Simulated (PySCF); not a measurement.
**CS (SMILES [C-]#[S+]): density, localisation and related maps**

```xyz
2

C    -0.6968   -0.2988    0.0713
S     0.7143    0.2700   -0.0835
```

Geometry: PBE0-D3(BJ)/def2-TZVP.

Level of theory: PySCF 2.14.0, PBE0/pcSseg-2, SCF density, gas phase, non-relativistic.

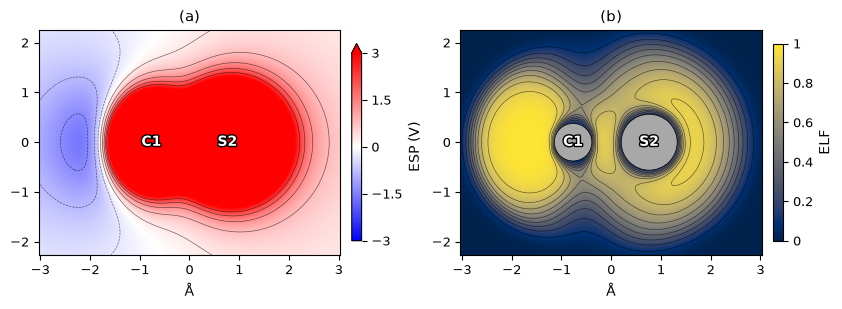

Figure 1. (a) molecular electrostatic potential; (b) electron localisation function on a plane that holds the molecular axis. Grey discs cover the atomic cores in the ELF map.

**What do the fields say about this system?**

The plane passes through C and S nuclei.
C–S (1.53 Å): the ELF peaks at about 0.90 between the atoms (localised, covalent bonding).
The ELF also peaks beside S2 and C1, away from the bonds: lone-pair regions.
In this plane, outside the dense part of the molecule, the potential is most negative (−1.6 V) near C1.

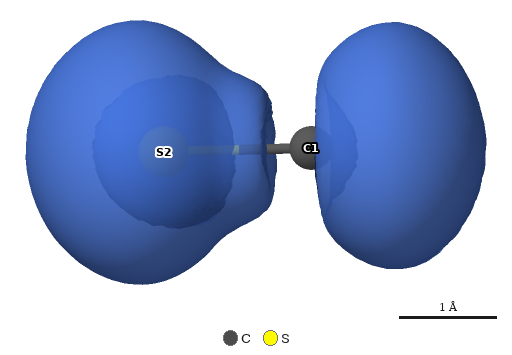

Figure 2. Isosurface of the ELF at 0.75 (blue), seen from one side. Only the valence region is drawn (cores and ρ < 0.01 e/Å³ removed).

**Identify the bonds, lone pairs and shells in this picture.**

The surface consists of one region on S in which the atom's valence shell and bonds are merged and one lobe on C, pointing away from the bonds (lone pairs).

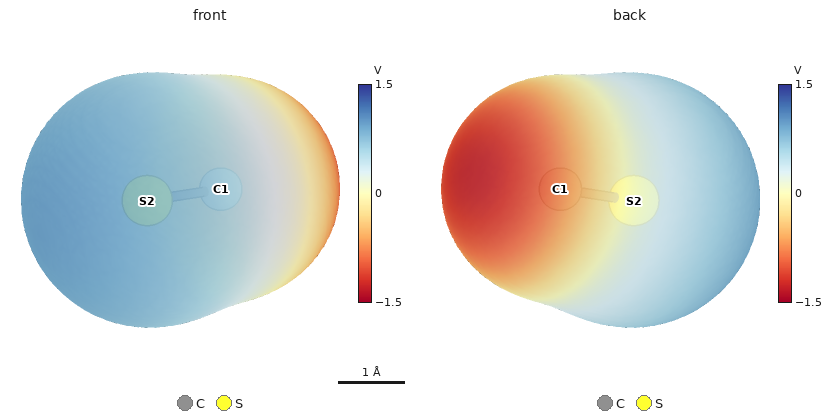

Figure 3. The electrostatic potential painted on the density surface at 0.002 e/bohr³, seen from the front and from behind; the colour scale runs from red (negative) to blue (positive).

**Where is the surface potential most negative and most positive?**

The most negative region (about −1.3 V, or −30 kcal/mol for a unit charge) lies over C1, the most positive (about +1.0 V, or +23 kcal/mol for a unit charge) over S2.

Timing: the PBE0/pcSseg-2 NMR shielding run behind this (2 atoms in its input) took 4 s on one thread of Arm Neoverse N1, with a peak memory of 0.32 GiB. The host was shared with other jobs.
